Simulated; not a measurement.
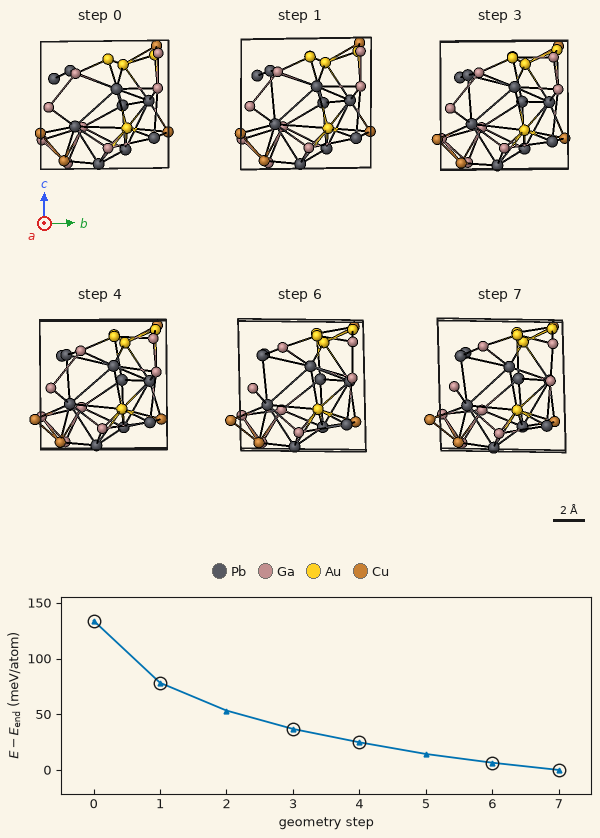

Frames of a relaxation of an amorphous cell of composition Ga₈Cu₃Pb₉Au₄ (coarse preliminary run), marked on the history of the run. Style: ball-and-stick. Shown: the cell of the calculation, along the a axis.

Case: the quenched liquid.

Level of theory: DFT PBE, scalar-relativistic, plane waves, PAW.

Input file:
```yaml
crystal:
  lattice:
    - [7.856003, 0.115636, 0.177995]
    - [0.115636, 8.443614, 0.052054]
    - [0.177995, 0.052054, 8.432589]
  atoms:
    - { symbol: Pb, position: [0.315959055, 0.8456415437, 0.5283203056] }
    - { symbol: Pb, position: [0.2151982873, 0.6634319689, 0.1478210793] }
    - { symbol: Pb, position: [0.818014607, 0.8871011266, 0.2360678662] }
    - { symbol: Pb, position: [0.19285218, 0.1044010476, 0.7089739436] }
    - { symbol: Pb, position: [0.5351657704, 0.4536648085, 0.0364176371] }
    - { symbol: Pb, position: [0.651284046, 0.5934731527, 0.6231484799] }
    - { symbol: Pb, position: [0.6562847831, 0.2680511143, 0.3328242362] }
    - { symbol: Pb, position: [0.5436729268, 0.2314024246, 0.7704055141] }
    - { symbol: Pb, position: [0.0220234294, 0.6407434827, 0.4935691977] }
    - { symbol: Ga, position: [0.9385337204, 0.0627577105, 0.4855472326] }
    - { symbol: Ga, position: [0.0051001666, 0.2103528745, 0.0465138487] }
    - { symbol: Ga, position: [0.1584822476, 0.3272806721, 0.3261460545] }
    - { symbol: Ga, position: [0.1951200895, 0.0098355465, 0.2301513531] }
    - { symbol: Ga, position: [0.6990593892, 0.9155111245, 0.6258649559] }
    - { symbol: Ga, position: [0.8822112073, 0.2734986439, 0.7472605196] }
    - { symbol: Ga, position: [0.8648397835, 0.9192083155, 0.9007313498] }
    - { symbol: Ga, position: [0.8447779633, 0.5267643769, 0.1597678527] }
    - { symbol: Au, position: [0.0023295878, 0.5270576151, 0.857841941] }
    - { symbol: Au, position: [0.5572148955, 0.6756023704, 0.3153218606] }
    - { symbol: Au, position: [0.5290887693, 0.892831282, 0.8873000065] }
    - { symbol: Au, position: [0.3234651544, 0.6445967687, 0.8127665122] }
    - { symbol: Cu, position: [0.4938763431, 0.9973780114, 0.282319777] }
    - { symbol: Cu, position: [0.1826110861, 0.9067531379, 0.9598954624] }
    - { symbol: Cu, position: [0.3492638768, 0.1829615161, 0.0650241097] }
  symmetry: { detect: false }
basis:
  ecutwfc: 420
kpoints:
  mp_grid: { grid: [2, 2, 2], shift: [0.5, 0.5, 0.5] }
hamiltonian:
  xc: pbe
scf:
  occupations: { method: gaussian, width: 0.1 }
  lower_state_search: "off"
output:
  forces: true
  stress: true
  eigenvalues: true
relax:
  adjacent_minimum: "off"
  f_tol: 0.04
  max_steps: 70
  cell: { stress_tol: 0.3 }
```

Run as
```bash
dft run input.yaml --threads 2 --pin off --max-ram 5120MiB --backend cpu --events-out ev --progress --plain --runs-dir out
```

Describe the path.

Answer. The run was cut off at its time limit before the relaxation converged, so the last structure is only a point on the way. Pb4 moves most relative to the cell: 0.97 Å roughly along [0 3 1]. Largest moves by element: Pb 0.97 Å, Au 0.94 Å, Ga 0.84 Å, Cu 0.83 Å. The volume changes by +3.9 %, with a 7.859 → 8.197 Å (+4.3 %), b 8.445 → 8.250 Å (−2.3 %), c 8.435 → 8.601 Å (+2.0 %), α 89.3° → 92.3°, β 87.5° → 89.5°, γ 88.4° → 87.8°. Some distances before and after: Pb3–Au18 4.594 → 3.364 Å, Ga15–Ga17 4.102 → 2.952 Å, Ga14–Au20 2.536 → 3.661 Å, Au18–Cu23 3.669 → 2.767 Å. New near contacts form: Au20–Cu22 (3.45 → 2.57 Å), Ga16–Au18 (3.47 → 2.64 Å). Near contacts open: Ga14–Au20 (2.54 → 3.66 Å). Among the angles between lasting bonds that change: Pb4–Pb8–Pb5 112.6° → 74.9°, Pb1–Cu22–Pb7 120.8° → 85.0°, Pb3–Ga17–Au18 102.1° → 68.0°. The energy falls by 134 meV per atom in 7 geometry steps. Largest force component: 1.4 eV/Å at the start, 0.11 eV/Å at the end. Pressure: 4.87 GPa at the start and 0.13 GPa at the end. From step 0 to 1: Pb4 moves most (0.20 Å), volume +6.6 %, energy −55.8 meV per atom. From step 1 to 3: Cu22 moves most (0.39 Å), volume −1.6 %, energy −41.4 meV per atom. From step 3 to 4: Ga and Au atoms move most (0.20 Å), volume −0.2 %, energy −12.0 meV per atom. From step 4 to 6: Ga and Au atoms move most (0.35 Å), volume −0.6 %, energy −18.3 meV per atom. From step 6 to 7: Ga14 moves most (0.20 Å), volume −0.2 %, energy −6.5 meV per atom.

Limits of the set-up: the k-point mesh may be coarse for a cell with partly filled bands; the periodic images lie only 7.9 Å apart, so the values are limited by the cell's size.

Timing: the PBE cell relaxation behind this (24 atoms in its input) was stopped at its time limit after 9.4 min of wall time on 2 threads of Arm Neoverse V2, with a peak memory of 1.7 GiB. The host was shared with other jobs. The program was a development build.
